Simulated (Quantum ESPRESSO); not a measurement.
# 1T-SnSSe, 1 layer: a series in biaxial strain, part 5 of 9

What law, if any, do the results for 1T-SnSSe, 1 layer follow against biaxial strain?

Quantum ESPRESSO 7.5; plane-wave DFT, PBE, GBRV ultrasoft pseudopotentials.

So far. Step 3 (Relaxing the ions, -4 %): The relaxation lowers the energy by 9 meV an atom. Step 6 (Band structure, -4 %): Along this path the valence top lies at Γ and the conduction bottom at M.

### Step 7. SCF with pw.x, -4 %

Level of this step: plane-wave DFT, PBE, PseudoDojo fully relativistic norm-conserving pseudopotentials (Quantum ESPRESSO 7.5).

m0.soc.in

```
&control
  prefix = 'm0.soc'
  outdir = './out'
  pseudo_dir = './pseudo'
  calculation = 'scf'
  tprnfor = .true.
/
&system
  ibrav = 0
  nat = 3
  ntyp = 3
  ecutwfc = 78
  ecutrho = 312
  occupations = 'smearing'
  smearing = 'fd'
  degauss = 0.002
  noncolin = .true.
  lspinorb = .true.
  nbnd = 42
/
&electrons
  conv_thr = 1e-07
  mixing_beta = 0.4
  electron_maxstep = 120
  mixing_mode = 'plain'
/
ATOMIC_SPECIES
  Se  78.9710  Se.dojo-fr-pbe-0.4-standard.upf
  Sn  118.7100  Sn.dojo-fr-pbe-0.4-standard.upf
  S   32.0600  S.dojo-fr-pbe-0.4-standard.upf
CELL_PARAMETERS angstrom
  3.61141231776000 0.00000000000000 0.00000000000000
  -1.80570615840000 3.12757481088000 0.00000000000000
  0.00000000000000 0.00000000000000 17.04787102000000
ATOMIC_POSITIONS crystal
  Se  0.666666666700 0.333333333300 0.407488594400
  Sn  0.000000000000 0.000000000000 0.505624506800
  S   0.333333333300 0.666666666700 0.594483643200
K_POINTS automatic
  6 6 1 0 0 0
```

Run with:

```sh
$ OMP_NUM_THREADS=1 mpirun -n 4 pw.x -nk 2 -in m0.soc.in > m0.soc.out
```

Output:

```text
[banner, memory and clock lines left out]
Program PWSCF v.7.5 starts
[citation notice left out]

[...]
Message from routine setup:
[...]
bravais-lattice index     =            0
     lattice parameter (alat)  =       6.8246  a.u.
     unit-cell volume          =    1299.4259 (a.u.)^3
     number of atoms/cell      =            3
     number of atomic types    =            3
     number of electrons       =        36.00
     number of Kohn-Sham states=           42
     kinetic-energy cutoff     =      78.0000  Ry
     charge density cutoff     =     312.0000  Ry
     scf convergence threshold =      1.0E-07
     mixing beta               =       0.4000
     number of iterations used =            8  plain     mixing
     Exchange-correlation= PBE
                           (   1   4   3   4   0   0   0)
     Non magnetic calculation with spin-orbit

[...]
PseudoPot. # 1 for Se read from file:
     ./pseudo/Se.dojo-fr-pbe-0.4-standard.upf
     Pseudo is Norm-conserving + core correction, Zval = 16.0
     Generated using ONCVPSP code by D. R. Hamann
     Using radial grid of 1214 points, 10 beta functions with:
                l(1) =   0
                l(2) =   0
                l(3) =   1
                l(4) =   1
                l(5) =   1
                l(6) =   1
                l(7) =   2
                l(8) =   2
                l(9) =   2
               l(10) =   2

     PseudoPot. # 2 for Sn read from file:
     ./pseudo/Sn.dojo-fr-pbe-0.4-standard.upf
     Pseudo is Norm-conserving + core correction, Zval = 14.0
     Generated using ONCVPSP code by D. R. Hamann
     Using radial grid of 1668 points, 10 beta functions with:
                l(1) =   0
                l(2) =   0
                l(3) =   1
                l(4) =   1
                l(5) =   1
                l(6) =   1
                l(7) =   2
                l(8) =   2
                l(9) =   2
               l(10) =   2

     PseudoPot. # 3 for S  read from file:
     ./pseudo/S.dojo-fr-pbe-0.4-standard.upf
     Pseudo is Norm-conserving + core correction, Zval =  6.0
     Generated using ONCVPSP code by D. R. Hamann
     Using radial grid of 1146 points, 10 beta functions with:
                l(1) =   0
                l(2) =   0
                l(3) =   1
                l(4) =   1
                l(5) =   1
                l(6) =   1
                l(7) =   2
                l(8) =   2
                l(9) =   2
               l(10) =   2

     atomic species   valence    mass     pseudopotential
     Se               16.00    78.97100     Se( 1.00)
     Sn               14.00   118.71000     Sn( 1.00)
     S                 6.00    32.06000     S ( 1.00)

      6 Sym. Ops. (no inversion) found

[...]
number of k points=     7  Fermi-Dirac smearing, width (Ry)=  0.0020
[...]
Dense  grid:   120811 G-vectors     FFT dimensions: (  40,  40, 192)

     Initial potential from superposition of free atoms

     starting charge      35.9983, renormalised to      36.0000

     negative rho (up, down):  1.123E-05 0.000E+00
     Starting wfcs are   44 randomized atomic wfcs

     per-process dynamical memory:   122.0 Mb

     Self-consistent Calculation

     iteration #  1     ecut=    78.00 Ry     beta= 0.40
     Davidson diagonalization with overlap
     ethr =  1.00E-02,  avg # of iterations =  3.7

     Threshold (ethr) on eigenvalues was too large:
     Diagonalizing with lowered threshold

     Davidson diagonalization with overlap
     ethr =  3.11E-04,  avg # of iterations =  2.7

     negative rho (up, down):  3.594E-06 0.000E+00

     total energy              =    -422.08219126 Ry
     estimated scf accuracy    <       0.10514958 Ry

     iteration #  2     ecut=    78.00 Ry     beta= 0.40
[...]
negative rho (up, down):  1.985E-06 0.000E+00

[...]
total energy              =    -422.09577150 Ry
     estimated scf accuracy    <       0.02584893 Ry

     iteration #  3     ecut=    78.00 Ry     beta= 0.40
[...]
negative rho (up, down):  1.049E-06 0.000E+00

[...]
total energy              =    -422.09794811 Ry
     estimated scf accuracy    <       0.01578264 Ry

     iteration #  4     ecut=    78.00 Ry     beta= 0.40
[...]
negative rho (up, down):  3.728E-07 0.000E+00

[...]
total energy              =    -422.10045726 Ry
     estimated scf accuracy    <       0.00542048 Ry

     iteration #  5     ecut=    78.00 Ry     beta= 0.40
[...]
total energy              =    -422.10099672 Ry
     estimated scf accuracy    <       0.00036726 Ry

     iteration #  6     ecut=    78.00 Ry     beta= 0.40
[...]
total energy              =    -422.10102333 Ry
     estimated scf accuracy    <       0.00006103 Ry

     iteration #  7     ecut=    78.00 Ry     beta= 0.40
[...]
total energy              =    -422.10103594 Ry
     estimated scf accuracy    <       0.00000414 Ry

     iteration #  8     ecut=    78.00 Ry     beta= 0.40
[...]
total energy              =    -422.10103670 Ry
     estimated scf accuracy    <       0.00000044 Ry

     iteration #  9     ecut=    78.00 Ry     beta= 0.40
[...]
End of self-consistent calculation

          k = 0.0000 0.0000 0.0000 ( 15139 PWs)   bands (ev):

   -47.9958 -47.9958 -47.9870 -47.9870 -47.1027 -47.1027 -47.0990 -47.0990
   -47.0913 -47.0913 -22.6293 -22.6293 -22.5863 -22.5863 -21.6137 -21.6137
   -21.5553 -21.5553 -21.5520 -21.5520 -14.8163 -14.8163 -13.2794 -13.2794
    -6.6984  -6.6984  -2.4916  -2.4916  -1.5756  -1.5756  -1.4693  -1.4693
    -0.6072  -0.6072  -0.3092  -0.3092   1.3435   1.3435   2.9557   2.9557
     4.2302   4.2302

          k = 0.0000 0.1925 0.0000 ( 15155 PWs)   bands (ev):

   -47.9958 -47.9958 -47.9869 -47.9869 -47.1027 -47.1026 -47.0990 -47.0990
   -47.0911 -47.0911 -22.6262 -22.6261 -22.5891 -22.5874 -21.6098 -21.6084
   -21.5640 -21.5638 -21.5475 -21.5468 -14.4999 -14.4986 -13.0374 -13.0363
    -6.6924  -6.6798  -3.1854  -3.1335  -2.4140  -2.3519  -2.0448  -2.0282
    -1.9533  -1.8763  -0.6396  -0.6319   1.8662   1.9140   3.4516   3.4912
     4.5650   4.6029

[...]
the Fermi energy is    -0.0876 ev

!    total energy              =    -422.10103676 Ry
     estimated scf accuracy    <       0.00000007 Ry
     smearing contrib. (-TS)   =      -0.00000063 Ry
     internal energy E=F+TS    =    -422.10103613 Ry

     The total energy is F=E-TS. E is the sum of the following terms:
     one-electron contribution =   -1372.34141980 Ry
     hartree contribution      =     689.81535160 Ry
     xc contribution           =     -98.93029906 Ry
     ewald contribution        =     359.35533113 Ry

     convergence has been achieved in   9 iterations

     Forces acting on atoms (cartesian axes, Ry/au):

     atom    1 type  1   force =     0.00000000    0.00000000   -0.00101701
     atom    2 type  2   force =     0.00000000    0.00000000   -0.00025630
     atom    3 type  3   force =     0.00000000    0.00000000    0.00127331

     Total force =     0.001650     Total SCF correction =     0.002104
     SCF correction compared to forces is large: reduce conv_thr to get better values

[...]
```

Elapsed: 80 s, on 4 MPI ranks of Arm Neoverse N1, shared host; peak memory 0.91 GiB; 5.4 min of CPU time.

Numbers from this step:

| Quantity | Value |
| --- | --- |
| free energy | -5742.9772 eV |
| Fermi energy | -0.0876 eV |
| valence top, on the run's zero | -0.3092 eV |
| conduction bottom, on the run's zero | 0.1639 eV |
| gap by band count | 0.4731 eV |

### Step 8. Band structure, -4 %

m0.soc.bands.in

```
&control
  prefix = 'm0.soc.bands'
  outdir = './out'
  pseudo_dir = './pseudo'
  calculation = 'bands'
/
&system
  ibrav = 0
  nat = 3
  ntyp = 3
  ecutwfc = 78
  ecutrho = 312
  occupations = 'smearing'
  smearing = 'fd'
  degauss = 0.002
  noncolin = .true.
  lspinorb = .true.
  nbnd = 42
/
&electrons
  conv_thr = 1e-07
  mixing_beta = 0.4
  electron_maxstep = 120
  mixing_mode = 'plain'
/
ATOMIC_SPECIES
  Se  78.9710  Se.dojo-fr-pbe-0.4-standard.upf
  Sn  118.7100  Sn.dojo-fr-pbe-0.4-standard.upf
  S   32.0600  S.dojo-fr-pbe-0.4-standard.upf
CELL_PARAMETERS angstrom
  3.61141231776000 0.00000000000000 0.00000000000000
  -1.80570615840000 3.12757481088000 0.00000000000000
  0.00000000000000 0.00000000000000 17.04787102000000
ATOMIC_POSITIONS crystal
  Se  0.666666666700 0.333333333300 0.407488594400
  Sn  0.000000000000 0.000000000000 0.505624506800
  S   0.333333333300 0.666666666700 0.594483643200
K_POINTS crystal_b
4
  0.0000000000 0.0000000000 0.0000000000 10
  0.5000000000 0.0000000000 0.0000000000 10
  0.3333333333 0.3333333333 0.0000000000 10
  0.0000000000 0.0000000000 0.0000000000 1
```

Run with:

```sh
$ cp -r out/m0.soc.save out/m0.soc.bands.save
$ cp out/m0.soc.xml out/m0.soc.bands.xml
$ OMP_NUM_THREADS=1 mpirun -n 4 pw.x -nk 4 -in m0.soc.bands.in > m0.soc.bands.out
```

Output:

```text
[banner, memory and clock lines left out]
Program PWSCF v.7.5 starts
[citation notice left out]

[...]
Message from routine setup:
[...]
bravais-lattice index     =            0
     lattice parameter (alat)  =       6.8246  a.u.
     unit-cell volume          =    1299.4259 (a.u.)^3
     number of atoms/cell      =            3
     number of atomic types    =            3
     number of electrons       =        36.00
     number of Kohn-Sham states=           42
     kinetic-energy cutoff     =      78.0000  Ry
     charge density cutoff     =     312.0000  Ry
     Exchange-correlation= PBE
                           (   1   4   3   4   0   0   0)
     Non magnetic calculation with spin-orbit

[...]
PseudoPot. # 1 for Se read from file:
     ./pseudo/Se.dojo-fr-pbe-0.4-standard.upf
     Pseudo is Norm-conserving + core correction, Zval = 16.0
     Generated using ONCVPSP code by D. R. Hamann
     Using radial grid of 1214 points, 10 beta functions with:
                l(1) =   0
                l(2) =   0
                l(3) =   1
                l(4) =   1
                l(5) =   1
                l(6) =   1
                l(7) =   2
                l(8) =   2
                l(9) =   2
               l(10) =   2

     PseudoPot. # 2 for Sn read from file:
     ./pseudo/Sn.dojo-fr-pbe-0.4-standard.upf
     Pseudo is Norm-conserving + core correction, Zval = 14.0
     Generated using ONCVPSP code by D. R. Hamann
     Using radial grid of 1668 points, 10 beta functions with:
                l(1) =   0
                l(2) =   0
                l(3) =   1
                l(4) =   1
                l(5) =   1
                l(6) =   1
                l(7) =   2
                l(8) =   2
                l(9) =   2
               l(10) =   2

     PseudoPot. # 3 for S  read from file:
     ./pseudo/S.dojo-fr-pbe-0.4-standard.upf
     Pseudo is Norm-conserving + core correction, Zval =  6.0
     Generated using ONCVPSP code by D. R. Hamann
     Using radial grid of 1146 points, 10 beta functions with:
                l(1) =   0
                l(2) =   0
                l(3) =   1
                l(4) =   1
                l(5) =   1
                l(6) =   1
                l(7) =   2
                l(8) =   2
                l(9) =   2
               l(10) =   2

     atomic species   valence    mass     pseudopotential
     Se               16.00    78.97100     Se( 1.00)
     Sn               14.00   118.71000     Sn( 1.00)
     S                 6.00    32.06000     S ( 1.00)

      6 Sym. Ops. (no inversion) found

[...]
number of k points=    31  Fermi-Dirac smearing, width (Ry)=  0.0020
[...]
Dense  grid:   120811 G-vectors     FFT dimensions: (  40,  40, 192)

     The potential is recalculated from file :
     ./out/m0.soc.bands.save/charge-density

     Starting wfcs are   44 randomized atomic wfcs

     Band Structure Calculation
     Davidson diagonalization with overlap

     ethr =  2.78E-10,  avg # of iterations = 35.9

     End of band structure calculation

          k = 0.0000 0.0000 0.0000 ( 15139 PWs)   bands (ev):

   -47.9931 -47.9931 -47.9842 -47.9842 -47.1000 -47.1000 -47.0963 -47.0963
   -47.0885 -47.0885 -22.6310 -22.6310 -22.5878 -22.5878 -21.6154 -21.6154
   -21.5570 -21.5570 -21.5535 -21.5535 -14.8174 -14.8174 -13.2801 -13.2801
    -6.6993  -6.6993  -2.4924  -2.4924  -1.5791  -1.5791  -1.4729  -1.4729
    -0.6055  -0.6055  -0.3073  -0.3073   1.3422   1.3422   2.9549   2.9549
     4.2286   4.2286

          k = 0.0500 0.0289 0.0000 ( 15189 PWs)   bands (ev):

   -47.9931 -47.9931 -47.9843 -47.9843 -47.1000 -47.1000 -47.0963 -47.0963
   -47.0885 -47.0885 -22.6306 -22.6306 -22.5884 -22.5877 -21.6150 -21.6147
   -21.5579 -21.5579 -21.5534 -21.5529 -14.7886 -14.7882 -13.2571 -13.2567
    -6.6956  -6.6922  -2.4804  -2.4765  -1.7635  -1.7364  -1.5717  -1.5650
    -0.7662  -0.7259  -0.4112  -0.4014   1.4683   1.5090   3.1398   3.1534
     4.1718   4.1919

[...]
```

It took 3.5 min on 4 MPI ranks; peak memory 0.94 GiB.

Numbers from this step:

```
valence top, on the run's zero       : -0.3073 eV
conduction bottom, on the run's zero : 0.1630 eV
gap by band count                    : 0.4703 eV
```

Band numbers count within the set of bands kept for display. The electronic bands at the labelled points (eV, zero at the highest filled level of the SCF mesh; v1 is the highest filled band, c1 the lowest empty one):

```tsv
point	v4	v3	v2	v1	c1	c2	c3	c4
Γ	-0.30	-0.30	0.00	0.00	1.65	1.65	3.26	3.26
M	-1.58	-1.58	-0.85	-0.85	0.47	0.47	3.76	3.76
K	-1.85	-1.75	-1.60	-1.58	1.36	1.43	4.49	4.57
Γ	-0.30	-0.30	0.00	0.00	1.65	1.65	3.26	3.26
```

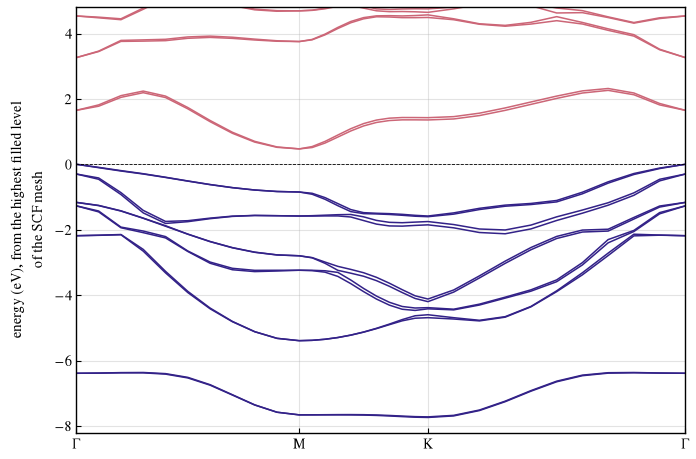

Electronic bands along the path; lines of filled and empty bands in two colours.

Along this path the valence top lies at Γ and the conduction bottom at M.

(Part 5 of 9 ends here.)

[Logs are printed without paths, hosts, clocks, repeated set-up lines and the standing remarks that a program may print on its own settings, such as how far it seeks lower states.]

[Hosts, paths, dates, database ids (printed as entryN), source tags and the programs' standing remarks are cut or masked in the printed files.]

[Maps of the electrostatic potential energy from the unnamed code leave out the sawtooth potential of an applied field or a dipole correction, so their vacuum need not be flat; planar profiles and work functions include it.]
